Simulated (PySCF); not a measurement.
# Atomic calculation, with input and output: Hf

System: Hf, configuration 1s2 2s2 2p6 3s2 3p6 3d10 4s2 4p6 4d10 4f14 5s2 5p6 5d2 6s2, multiplicity 3.
Method: unrestricted PW91, ANO-RCC-VTZP, spin-free X2C-1e, Gaussian nucleus (PySCF).

## The input
```python
from pyscf import gto, scf, dft, mp, cc
import basis_set_exchange as bse
mol = gto.M(atom="Hf 0 0 0", charge=0, spin=2, symmetry="D2h",
            basis=gto.basis.parse(bse.get_basis("ANO-RCC-VTZP", elements=["Hf"], fmt="nwchem")),
            nucmod="G")
mf = dft.UKS(mol, xc="PW91,PW91").sfx2c1e()
mf.irrep_nelec = {'Ag': (11, 10), 'B1g': (3, 2), 'B2g': (2, 2), 'B3g': (2, 2), 'Au': (1, 1), 'B1u': (6, 6), 'B2u': (6, 6), 'B3u': (6, 6)}
mf.kernel()
```

The script is an equivalent of what the driver set up; the driver started from orbitals of its own, so the log can be shorter than this script's would be, and it computed the properties (radii, ⟨L²⟩, response) afterwards. It held the occupations shell by shell, which the script's counts by irreducible representation don't always enforce.

Hardware: 1 CPU thread, shared host.

## Log (extracts)
```
damping factor = 0
level_shift factor = 0
DIIS = <class 'pyscf.scf.diis.CDIIS'>
diis_start_cycle = 1
diis_space = 10
diis_damp = 0
SCF conv_tol = 1e-09
SCF conv_tol_grad = None
number electrons alpha = 37  beta = 35
XC functionals = PW91,PW91
    J. P. Perdew. In P. Ziesche and H. Eschrig, editors, Proceedings of the 75. WE-Heraeus-Seminar and 21st Annual International Symposium on Electronic Structure of Solids, 11. Berlin, 1991. Akademie Verlag.
    J. P. Perdew, J. A. Chevary, S. H. Vosko, K. A. Jackson, M. R. Pederson, D. J. Singh, and C. Fiolhais.,  Phys. Rev. B 46, 6671 (1992)
    J. P. Perdew, J. A. Chevary, S. H. Vosko, K. A. Jackson, M. R. Pederson, D. J. Singh, and C. Fiolhais.,  Phys. Rev. B 48, 4978 (1993)
    J. P. Perdew. In P. Ziesche and H. Eschrig, editors, Proceedings of the 75. WE-Heraeus-Seminar and 21st Annual International Symposium on Electronic Structure of Solids, 11. Berlin, 1991. Akademie Verlag.
    J. P. Perdew, J. A. Chevary, S. H. Vosko, K. A. Jackson, M. R. Pederson, D. J. Singh, and C. Fiolhais.,  Phys. Rev. B 46, 6671 (1992)
    J. P. Perdew, J. A. Chevary, S. H. Vosko, K. A. Jackson, M. R. Pederson, D. J. Singh, and C. Fiolhais.,  Phys. Rev. B 48, 4978 (1993)
cycle= 1 E= -15079.6733126926  delta_E= -0.00801  |g|= 0.718  |ddm|= 0.346
cycle= 2 E= -15079.5336201081  delta_E= 0.14  |g|= 1.52  |ddm|= 0.338
cycle= 3 E= -15079.7138141821  delta_E= -0.18  |g|= 0.0131  |ddm|= 0.24
cycle= 4 E= -15079.7138402633  delta_E= -2.61e-05  |g|= 0.00528  |ddm|= 0.017
cycle= 5 E= -15079.7138540694  delta_E= -1.38e-05  |g|= 0.00147  |ddm|= 0.00629
cycle= 6 E= -15079.7138542954  delta_E= -2.26e-07  |g|= 3.53e-05  |ddm|= 0.000296
cycle= 7 E= -15079.7138542962  delta_E= -8.26e-10  |g|= 1.99e-06  |ddm|= 5.55e-05
converged SCF energy = -15079.7138542962  <S^2> = 2.0028188  2S+1 = 3.0018786
```

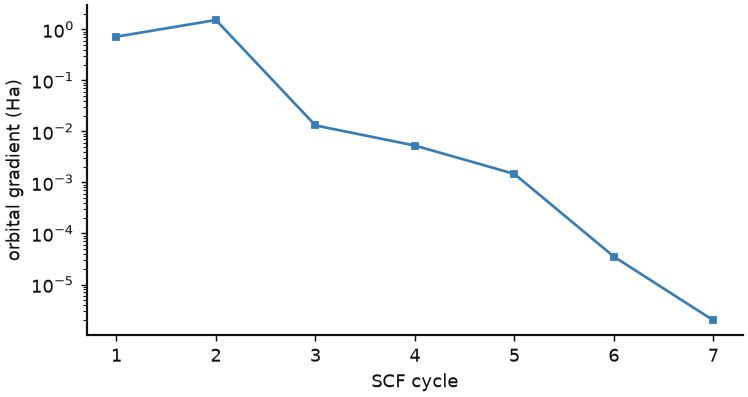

Figure 1. Convergence: orbital gradient against the SCF cycle. The residual comes down, with one marked jump up, by a factor of about 2, at step 2. It goes from 0.72 to 2.0×10⁻⁶ in 7 steps.

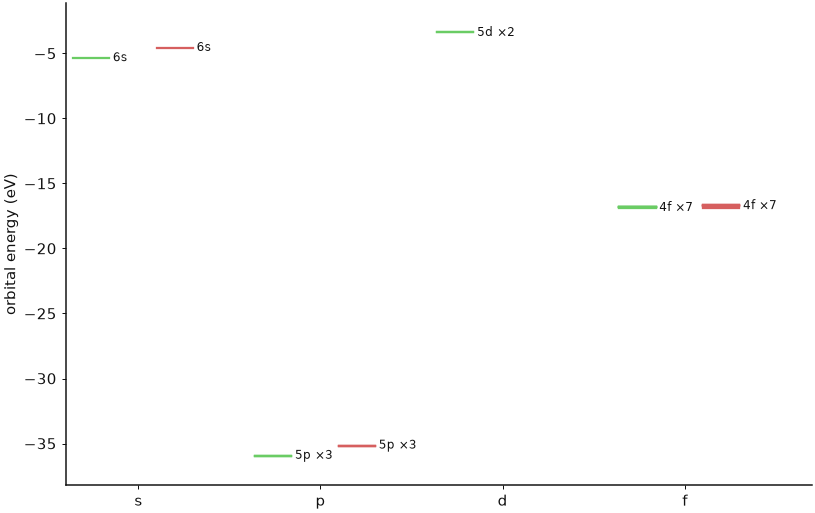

Figure 2. Orbital energies of the mean field, from the top down to −35.9 eV, by angular momentum, α spin at the left of each column and β at the right; ×n counts the orbitals under one label. The highest filled orbital is 5d α at −3.38 eV, the lowest empty one d α at −2.82 eV.

## Key numbers

```
      quantity                    value
       outcome                converged
  total energy      −15079.7139 hartree
          ⟨S²⟩                    2.003
          ⟨L²⟩                    12.00
SCF iterations                        7
      CPU time  8.9 s (integrals apart)
```
